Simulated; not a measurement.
# C2H9AlN2OSi: molecular dynamics

The plan is to follow the molecule's vibrations and see whether its bonds hold. The start is relaxed first. Runs: 65 steps of 0.25 fs at constant energy, with velocities drawn for 400 K; 40 steps of 3 fs under a Nosé-Hoover thermostat at 3000 K; 40 steps of 4 fs at constant energy, with velocities drawn for 300 K. SMILES of the start: N[C]([AlH2])=C(O)N[SiH3].

Program: an electronic-structure code. Level of theory: UKS BHLYP-D4/STO-3G. These are calculated values, not measurements.

### 1 The structure to begin with

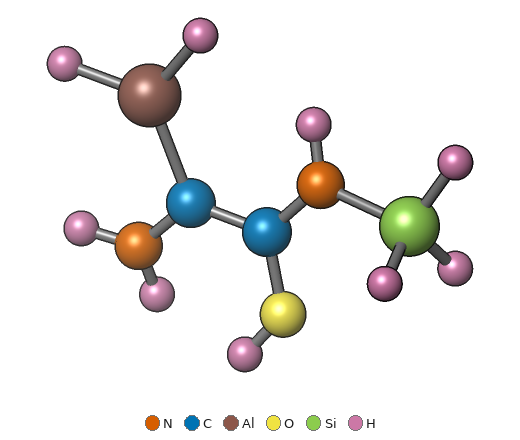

The starting structure, seen from a chosen angle (nitrogen orange, carbon blue, aluminium brown, oxygen yellow, silicon green, hydrogen pink).

As a file:

```xyz
16

N    -2.3934    0.4814    0.4752
C    -1.1206   -0.0156    0.5653
Al   -0.8789   -1.2857    2.0732
C    -0.0711    0.3369   -0.3199
O    -0.4365    1.0802   -1.4721
N     1.2173   -0.0754   -0.1245
Si    2.4872    0.1237   -1.3953
H    -3.1784    0.1473    1.0336
H    -2.6452    1.4247   -0.0116
H     0.5450   -2.0426    2.3324
H    -2.0776   -1.6107    3.0844
H    -1.3556    1.3022   -1.7581
H     1.5069   -0.4580    0.7646
H     3.7338   -0.3436   -0.8850
H     2.5618    1.5302   -1.7471
H     2.0824   -0.6176   -2.5708
```

### 2 Relaxing the start

File input.yaml:

```yaml
crystal:
  periodic: [false, false, false]
  atoms:
    - { symbol: "N", position_ang: [-2.3934, 0.4814, 0.4752] }
    - { symbol: C, position_ang: [-1.1206, -0.0156, 0.5653] }
    - { symbol: Al, position_ang: [-0.8789, -1.2857, 2.0732] }
    - { symbol: C, position_ang: [-0.0711, 0.3369, -0.3199] }
    - { symbol: O, position_ang: [-0.4365, 1.0802, -1.4721] }
    - { symbol: "N", position_ang: [1.2173, -0.0754, -0.1245] }
    - { symbol: Si, position_ang: [2.4872, 0.1237, -1.3953] }
    - { symbol: H, position_ang: [-3.1784, 0.1473, 1.0336] }
    - { symbol: H, position_ang: [-2.6452, 1.4247, -0.0116] }
    - { symbol: H, position_ang: [0.545, -2.0426, 2.3324] }
    - { symbol: H, position_ang: [-2.0776, -1.6107, 3.0844] }
    - { symbol: H, position_ang: [-1.3556, 1.3022, -1.7581] }
    - { symbol: H, position_ang: [1.5069, -0.458, 0.7646] }
    - { symbol: H, position_ang: [3.7338, -0.3436, -0.885] }
    - { symbol: H, position_ang: [2.5618, 1.5302, -1.7471] }
    - { symbol: H, position_ang: [2.0824, -0.6176, -2.5708] }
magnetization:
  spin_polarized: true
basis:
  gaussian: { orbitals: STO-3G }
hamiltonian:
  xc: { name: BHLYP }
  dispersion: d4
relax:
  f_tol: 0.02
  max_steps: 40
```

Run with:

```sh
$ dft run input.yaml --threads 1 --pin off --max-ram 2048MiB --backend cpu --events-out ev --progress --plain --runs-dir out
```

The program printed (excerpt; [...] marks lines left out):

```text
Warning: RAYON_NUM_THREADS=1 ignored (pool sized by the plan → 1); use --threads N
[...]
Functional definition: BHLYP
[...]
746 factors; integrals over basis functions are off by at most 1.6e-5 eV
[...]
mean field -21450.95331345 eV, -788.3079942907 hartree, gradient 1.5e-5 eV, S^2 0.000000; 1 other end points of the search recorded, 0 dependent functions left out
[...]
reference -21450.95348724 eV, -788.3080006774 hartree; 35, 35 occupied and 17, 17 virtual orbitals, 746 factors
relax step   1: F+E_penalty+E_count = -21451.44003939 eV  Δ(F+E_penalty+E_count) = +0.000e0 eV  max|allowed force component| = 9.432e0 eV/Å  Δτ_max = 0.0000 Å  (37 SCF iters, accepted)
[...]
relax step   3: F+E_penalty+E_count = -21453.73274440 eV  Δ(F+E_penalty+E_count) = -3.575e-1 eV  max|allowed force component| = 1.351e0 eV/Å  Δτ_max = 0.1913 Å  (34 SCF iters, accepted)
[...]
relax step   5: F+E_penalty+E_count = -21453.97034602 eV  Δ(F+E_penalty+E_count) = -1.332e-1 eV  max|allowed force component| = 7.862e-1 eV/Å  Δτ_max = 0.1897 Å  (29 SCF iters, accepted)
[...]
relax step   7: F+E_penalty+E_count = -21454.12985554 eV  Δ(F+E_penalty+E_count) = -7.553e-2 eV  max|allowed force component| = 8.421e-1 eV/Å  Δτ_max = 0.1942 Å  (29 SCF iters, accepted)
[...]
relax step   8: F+E_penalty+E_count = -21454.17732299 eV  Δ(F+E_penalty+E_count) = -4.747e-2 eV  max|allowed force component| = 5.210e-1 eV/Å  Δτ_max = 0.2000 Å  (29 SCF iters, accepted)
[...]
relax step   9: F+E_penalty+E_count = -21454.22781601 eV  Δ(F+E_penalty+E_count) = -5.049e-2 eV  max|allowed force component| = 2.823e-1 eV/Å  Δτ_max = 0.1160 Å  (29 SCF iters, accepted)
[...]
749 factors; integrals over basis functions are off by at most 2.9e-5 eV
mean field -21453.71996299 eV, -788.4096667861 hartree, gradient 1.5e-5 eV, S^2 0.000000; 0 other end points of the search recorded, 0 dependent functions left out
[...]
```

### 3 More of the same log: start relaxed

Output, continued:

```text
reference -21453.72013113 eV, -788.4096729651 hartree; 35, 35 occupied and 17, 17 virtual orbitals, 749 factors
relax step  10: F+E_penalty+E_count = -21454.21962014 eV  Δ(F+E_penalty+E_count) = +8.196e-3 eV  max|allowed force component| = 4.557e-1 eV/Å  Δτ_max = 0.2000 Å  (30 SCF iters, rejected (line search))
these checks for a lower state are left out or cut short: starts, cluster_reference, orbital_swaps, neighbouring_geometries, increment
749 factors; integrals over basis functions are off by at most 2.8e-5 eV
mean field -21453.73953813 eV, -788.4103861592 hartree, gradient 1.7e-5 eV, S^2 0.000000; 0 other end points of the search recorded, 0 dependent functions left out
the calculation of the forces begins
reference -21453.73970618 eV, -788.4103923350 hartree; 35, 35 occupied and 17, 17 virtual orbitals, 749 factors
relax step  11: F+E_penalty+E_count = -21454.23852482 eV  Δ(F+E_penalty+E_count) = -1.071e-2 eV  max|allowed force component| = 3.600e-1 eV/Å  Δτ_max = 0.0971 Å  (29 SCF iters, accepted)
these checks for a lower state are left out or cut short: starts, cluster_reference, orbital_swaps, neighbouring_geometries, increment
749 factors; integrals over basis functions are off by at most 3.6e-5 eV
mean field evaluation 96: about -21453.7411 eV, gradient 2.3e-5 eV
mean field -21453.74110627 eV, -788.4104437875 hartree, gradient 2.4e-5 eV, S^2 0.000000; 0 other end points of the search recorded, 0 dependent functions left out
the calculation of the forces begins
reference -21453.74127460 eV, -788.4104499735 hartree; 35, 35 occupied and 17, 17 virtual orbitals, 749 factors
relax step  12: F+E_penalty+E_count = -21454.23974843 eV  Δ(F+E_penalty+E_count) = -1.224e-3 eV  max|allowed force component| = 4.943e-1 eV/Å  Δτ_max = 0.0999 Å  (29 SCF iters, accepted)
these checks for a lower state are left out or cut short: starts, cluster_reference, orbital_swaps, neighbouring_geometries, increment
749 factors; integrals over basis functions are off by at most 3.4e-5 eV
mean field -21453.74569114 eV, -788.4106122785 hartree, gradient 2.0e-5 eV, S^2 0.000000; 0 other end points of the search recorded, 0 dependent functions left out
the calculation of the forces begins
reference -21453.74585939 eV, -788.4106184612 hartree; 35, 35 occupied and 17, 17 virtual orbitals, 749 factors
relax step  13: F+E_penalty+E_count = -21454.24508420 eV  Δ(F+E_penalty+E_count) = -5.336e-3 eV  max|allowed force component| = 2.014e-1 eV/Å  Δτ_max = 0.0506 Å  (30 SCF iters, accepted)
these checks for a lower state are left out or cut short: starts, cluster_reference, orbital_swaps, neighbouring_geometries, increment
749 factors; integrals over basis functions are off by at most 3.5e-5 eV
mean field -21453.74758782 eV, -788.4106819801 hartree, gradient 2.3e-5 eV, S^2 0.000000; 0 other end points of the search recorded, 0 dependent functions left out
the calculation of the forces begins
reference -21453.74775587 eV, -788.4106881557 hartree; 35, 35 occupied and 17, 17 virtual orbitals, 749 factors
relax step  14: F+E_penalty+E_count = -21454.24675545 eV  Δ(F+E_penalty+E_count) = -1.671e-3 eV  max|allowed force component| = 5.784e-2 eV/Å  Δτ_max = 0.0293 Å  (29 SCF iters, accepted)
these checks for a lower state are left out or cut short: starts, cluster_reference, orbital_swaps, neighbouring_geometries, increment
749 factors; integrals over basis functions are off by at most 3.5e-5 eV
mean field -21453.74772777 eV, -788.4106871230 hartree, gradient 2.0e-5 eV, S^2 0.000000; 0 other end points of the search recorded, 0 dependent functions left out
the calculation of the forces begins
reference -21453.74789584 eV, -788.4106932994 hartree; 35, 35 occupied and 17, 17 virtual orbitals, 749 factors
relax step  15: F+E_penalty+E_count = -21454.24693764 eV  Δ(F+E_penalty+E_count) = -1.822e-4 eV  max|allowed force component| = 2.395e-2 eV/Å  Δτ_max = 0.0141 Å  (24 SCF iters, accepted)
these checks for a lower state are left out or cut short: starts, cluster_reference, orbital_swaps, neighbouring_geometries, increment
749 factors; integrals over basis functions are off by at most 3.6e-5 eV
mean field -21453.74772292 eV, -788.4106869448 hartree, gradient 1.6e-5 eV, S^2 0.000000; 0 other end points of the search recorded, 0 dependent functions left out
the calculation of the forces begins
reference -21453.74789097 eV, -788.4106931205 hartree; 35, 35 occupied and 17, 17 virtual orbitals, 749 factors
relax step  16: F+E_penalty+E_count = -21454.24695271 eV  Δ(F+E_penalty+E_count) = -1.507e-5 eV  max|allowed force component| = 1.509e-2 eV/Å  Δτ_max = 0.0103 Å  (24 SCF iters, accepted)
749 factors; integrals over basis functions are off by at most 3.6e-5 eV
mean field evaluation 128: about -21453.6673 eV, gradient 2.0e0 eV
mean field -21453.74772292 eV, -788.4106869448 hartree, gradient 1.6e-5 eV, S^2 0.000000; 1 other end points of the search recorded, 0 dependent functions left out
the calculation of the forces begins
reference -21453.74789097 eV, -788.4106931205 hartree; 35, 35 occupied and 17, 17 virtual orbitals, 749 factors
Total energy: -21454.24712076 eV, -788.4290394768 hartree
Atom 0 at    -2.284866     0.603129     0.094005 Å, force     0.000105     0.005292    -0.002773 eV/Å
Atom 1 at    -1.063456    -0.080606     0.646331 Å, force     0.006944    -0.000740     0.009844 eV/Å
Atom 2 at    -0.910372    -1.058791     2.202753 Å, force    -0.005867    -0.015092    -0.011494 eV/Å
Atom 3 at    -0.056779     0.171238    -0.252862 Å, force    -0.008008     0.005216    -0.007459 eV/Å
Atom 4 at    -0.337122     0.924940    -1.370617 Å, force     0.004424     0.001045     0.001081 eV/Å
Atom 5 at     1.279442    -0.238077    -0.211353 Å, force    -0.001049    -0.000763    -0.000529 eV/Å
Atom 6 at     2.391767     0.195459    -1.476388 Å, force     0.006042    -0.000211    -0.003720 eV/Å
Atom 7 at    -3.058026    -0.086099    -0.036947 Å, force    -0.001026    -0.002985    -0.000854 eV/Å
Atom 8 at    -2.666355     1.281702     0.789666 Å, force     0.000886     0.002550     0.001912 eV/Å
Atom 9 at     0.415756    -1.647329     2.535001 Å, force     0.001829     0.005383     0.003707 eV/Å
Atom 10 at    -2.086276    -1.255478     3.090488 Å, force     0.001475     0.004577     0.004420 eV/Å
Atom 11 at    -1.337489     1.077351    -1.142499 Å, force    -0.002736    -0.005146     0.000268 eV/Å
Atom 12 at     1.539544    -0.808304     0.600295 Å, force     0.001731     0.000731     0.001332 eV/Å
Atom 13 at     3.648792    -0.382728    -1.107525 Å, force    -0.003633    -0.000029     0.001438 eV/Å
Atom 14 at     2.529964     1.618217    -1.576975 Å, force    -0.000927    -0.003116    -0.000380 eV/Å
Atom 15 at     1.972577    -0.337223    -2.739075 Å, force    -0.000190     0.003288     0.003206 eV/Å
Dipole moment:    -0.051805    -0.097719     0.187377 e Å
```

It took 2.3 min on 1 thread of Arm Neoverse V1, shared host; peak memory 0.22 GiB.

The steps of the relaxation:

| step | energy from step 1 (eV) | largest force component (eV/Å) |
| --- | --- | --- |
| 1 | 0.0000 | 9.4324 |
| 2 | -1.9352 | 2.1289 |
| 3 | -2.2927 | 1.3509 |
| 4 | -2.3971 | 2.2099 |
| 5 | -2.5303 | 0.7862 |
| 6 | -2.6143 | 0.9135 |
| 7 | -2.6898 | 0.8421 |
| 8 | -2.7373 | 0.5210 |
| 9 | -2.7878 | 0.2823 |
| 10x | -2.7796 | 0.4557 |
| 11 | -2.7985 | 0.3600 |
| 12 | -2.7997 | 0.4943 |
| 13 | -2.8050 | 0.2014 |
| 14 | -2.8067 | 0.0578 |
| 15 | -2.8069 | 0.0239 |
| 16 | -2.8069 | 0.0151 |

Step 1 is the start. 1 step was tried and not accepted (10; marked x where the table lists them).

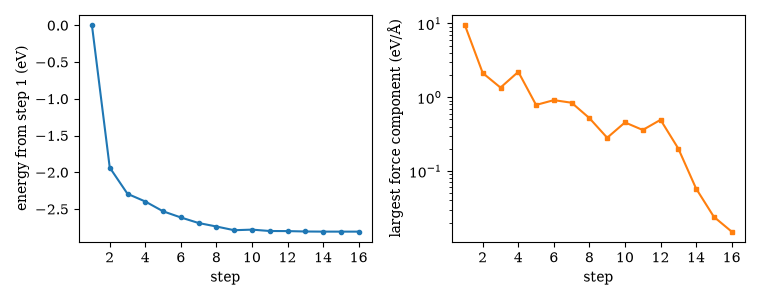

How energy and force went from step to step.

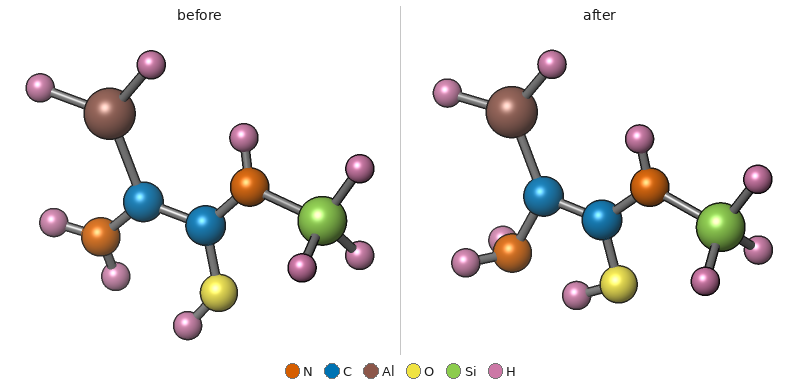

The structure before (left) and after (right), drawn at the same scale.

After: Bond lengths (14 of 15 bonds, heavy atoms first): N1–C2 1.505 Å, C2–Al3 1.845 Å, C2–C4 1.373 Å, C4–O5 1.377 Å, C4–N6 1.398 Å, N6–Si7 1.739 Å, N1–H8 1.044 Å, N1–H9 1.044 Å, Al3–H10 1.488 Å, Al3–H11 1.486 Å, O5–H12 1.037 Å, N6–H13 1.025 Å, Si7–H14 1.432 Å, Si7–H15 1.433 Å. Angles (14 of 22 angles, heavy atoms first): N1–C2–Al3 128.2°, N1–C2–C4 105.7°, Al3–C2–C4 126.1°, C2–C4–O5 118.9°, C2–C4–N6 128.9°, O5–C4–N6 112.3°, C4–N6–Si7 121.1°, C2–N1–H8 110.3°, C2–N1–H9 110.3°, C2–Al3–H10 118.2°, C2–Al3–H11 120.6°, C4–O5–H12 95.6°, C4–N6–H13 115.4°, Si7–N6–H13 123.5°.

### 4 Run 1

65 steps of 0.25 fs at constant energy, with velocities drawn for 400 K, from the relaxed start. H is given a mass of 10 u.

File input.yaml:

```yaml
crystal:
  periodic: [false, false, false]
  atoms:
    - { symbol: "N", position_ang: [-2.284866, 0.603129, 0.094005] }
    - { symbol: C, position_ang: [-1.063456, -0.080606, 0.646331] }
    - { symbol: Al, position_ang: [-0.910372, -1.058791, 2.202753] }
    - { symbol: C, position_ang: [-0.056779, 0.171238, -0.252862] }
    - { symbol: O, position_ang: [-0.337122, 0.92494, -1.370617] }
    - { symbol: "N", position_ang: [1.279442, -0.238077, -0.211353] }
    - { symbol: Si, position_ang: [2.391767, 0.195459, -1.476388] }
    - { symbol: H, position_ang: [-3.058026, -0.086099, -0.036947] }
    - { symbol: H, position_ang: [-2.666355, 1.281702, 0.789666] }
    - { symbol: H, position_ang: [0.415756, -1.647329, 2.535001] }
    - { symbol: H, position_ang: [-2.086276, -1.255478, 3.090488] }
    - { symbol: H, position_ang: [-1.337489, 1.077351, -1.142499] }
    - { symbol: H, position_ang: [1.539544, -0.808304, 0.600295] }
    - { symbol: H, position_ang: [3.648792, -0.382728, -1.107525] }
    - { symbol: H, position_ang: [2.529964, 1.618217, -1.576975] }
    - { symbol: H, position_ang: [1.972577, -0.337223, -2.739075] }
magnetization:
  spin_polarized: true
basis:
  gaussian: { orbitals: STO-3G }
hamiltonian:
  xc: { name: BHLYP }
  dispersion: d4
md:
  timestep: 0.25
  n_steps: 65
  ensemble: nve
  temperature: 400.0
  initial_velocities: maxwell_boltzmann
  seed: 189427
  masses: [{ species: H, mass: 10.0 }]
```

Run with:

```sh
$ dft run input.yaml --threads 1 --pin off --max-ram 2048MiB --backend cpu --events-out ev --progress --plain --runs-dir out
```

The program printed (excerpt; [...] marks lines left out):

```text
Warning: RAYON_NUM_THREADS=1 ignored (pool sized by the plan → 1); use --threads N
[...]
[... 1 set-up line as earlier in the session ...]
[...]
751 factors; integrals over basis functions are off by at most 1.6e-5 eV
[...]
mean field -21453.74777379 eV, -788.4106888143 hartree, gradient 1.7e-5 eV, S^2 0.000000; 0 other end points of the search recorded, 0 dependent functions left out
[...]
reference -21453.74794127 eV, -788.4106949690 hartree; 35, 35 occupied and 17, 17 virtual orbitals, 751 factors
md step     0: t =     0.00 fs  T =   400.0 K  F+E_penalty+E_count = -21454.24700356 eV  E_kin = 0.723856 eV  conserved = -21453.52314756 eV  (28 SCF iters)
[...]
md step     7: t =     1.75 fs  T =   362.3 K  F+E_penalty+E_count = -21454.17870776 eV  E_kin = 0.655617 eV  conserved = -21453.52309109 eV  (24 SCF iters)
[...]
md step    14: t =     3.50 fs  T =   275.4 K  F+E_penalty+E_count = -21454.02132197 eV  E_kin = 0.498385 eV  conserved = -21453.52293713 eV  (24 SCF iters)
[...]
md step    21: t =     5.25 fs  T =   200.6 K  F+E_penalty+E_count = -21453.88588123 eV  E_kin = 0.363041 eV  conserved = -21453.52284042 eV  (24 SCF iters)
[...]
md step    28: t =     7.00 fs  T =   177.3 K  F+E_penalty+E_count = -21453.84364001 eV  E_kin = 0.320764 eV  conserved = -21453.52287635 eV  (24 SCF iters)
md step    29: t =     7.25 fs  T =   177.9 K  F+E_penalty+E_count = -21453.84482970 eV  E_kin = 0.321941 eV  conserved = -21453.52288822 eV  (24 SCF iters)
md step    30: t =     7.50 fs  T =   179.3 K  F+E_penalty+E_count = -21453.84734985 eV  E_kin = 0.324449 eV  conserved = -21453.52290064 eV  (25 SCF iters)
```

### 5 More of the same log: dynamics from the start

The log, continued (excerpt; [...] marks lines left out):

```text
md step    31: t =     7.75 fs  T =   181.3 K  F+E_penalty+E_count = -21453.85100052 eV  E_kin = 0.328087 eV  conserved = -21453.52291354 eV  (24 SCF iters)
[...]
md step    39: t =     9.75 fs  T =   207.3 K  F+E_penalty+E_count = -21453.89815758 eV  E_kin = 0.375171 eV  conserved = -21453.52298630 eV  (25 SCF iters)
[...]
md step    47: t =    11.75 fs  T =   227.5 K  F+E_penalty+E_count = -21453.93459476 eV  E_kin = 0.411609 eV  conserved = -21453.52298534 eV  (25 SCF iters)
[...]
md step    55: t =    13.75 fs  T =   237.9 K  F+E_penalty+E_count = -21453.95344047 eV  E_kin = 0.430469 eV  conserved = -21453.52297138 eV  (25 SCF iters)
[...]
md step    63: t =    15.75 fs  T =   242.2 K  F+E_penalty+E_count = -21453.96137043 eV  E_kin = 0.438371 eV  conserved = -21453.52299975 eV  (25 SCF iters)
[...]
Atom 6 at     2.386489     0.233999    -1.462583 Å, force    -0.180046    -0.724774    -0.885677 eV/Å
Atom 7 at    -3.105554     0.022115    -0.081504 Å, force    -0.239226    -0.232968     0.355042 eV/Å
Atom 8 at    -2.513290     1.329875     0.810975 Å, force    -0.405886    -0.610652    -0.733205 eV/Å
Atom 9 at     0.424771    -1.669085     2.576581 Å, force     0.087468     0.091104    -0.118758 eV/Å
Atom 10 at    -2.054854    -1.283801     3.110157 Å, force    -0.044078     0.048372     0.077982 eV/Å
Atom 11 at    -1.358035     1.070041    -1.216365 Å, force     0.837102    -0.616176     0.373429 eV/Å
Atom 12 at     1.479146    -0.754373     0.589193 Å, force     0.620008    -0.360152     0.367146 eV/Å
Atom 13 at     3.584827    -0.454460    -1.102444 Å, force     0.265957     0.323183     0.211325 eV/Å
Atom 14 at     2.510764     1.657412    -1.526099 Å, force     0.233542     0.024483    -0.181366 eV/Å
Atom 15 at     2.013515    -0.359771    -2.745585 Å, force    -0.053065     0.558839     0.603881 eV/Å
Dipole moment:     0.019189     0.009010     0.093717 e Å
```

Run time: 7.7 min. Hardware: 1 thread of Arm Neoverse V1, shared host; peak memory 0.21 GiB.

### 6 The trajectory

One step in 4; energies are changes from step 0:

| time (fs) | T (K) | potential energy change (meV/atom) | total energy change (meV/atom) |
| --- | --- | --- | --- |
| 0.0 | 400 | 0.0 | 0.00 |
| 1.0 | 387 | 1.4 | 0.00 |
| 2.0 | 352 | 5.5 | 0.00 |
| 3.0 | 302 | 11.1 | 0.01 |
| 4.0 | 250 | 17.0 | 0.02 |
| 5.0 | 208 | 21.7 | 0.02 |
| 6.0 | 184 | 24.5 | 0.02 |
| 7.0 | 177 | 25.2 | 0.02 |
| 8.0 | 184 | 24.5 | 0.01 |
| 9.0 | 197 | 23.0 | 0.01 |
| 10.0 | 211 | 21.4 | 0.01 |
| 11.0 | 221 | 20.2 | 0.01 |
| 12.0 | 229 | 19.3 | 0.01 |
| 13.0 | 235 | 18.7 | 0.01 |
| 14.0 | 239 | 18.2 | 0.01 |
| 15.0 | 242 | 17.9 | 0.01 |
| 16.0 | 242 | 17.9 | 0.01 |
| 16.2 | 241 | 18.0 | 0.01 |

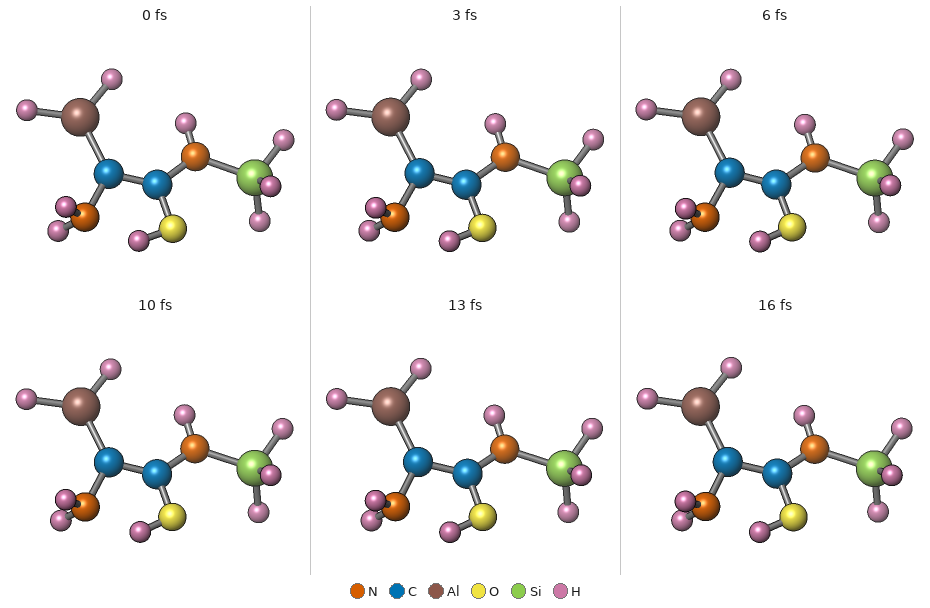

The system at six times, viewed from a chosen angle. Sticks join atoms within a bonding distance in each frame.

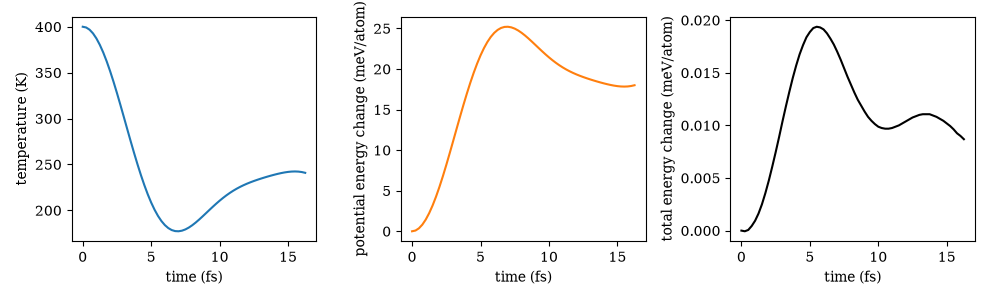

Time series of the run, each on its own scale.

[end of part 1 of 2]
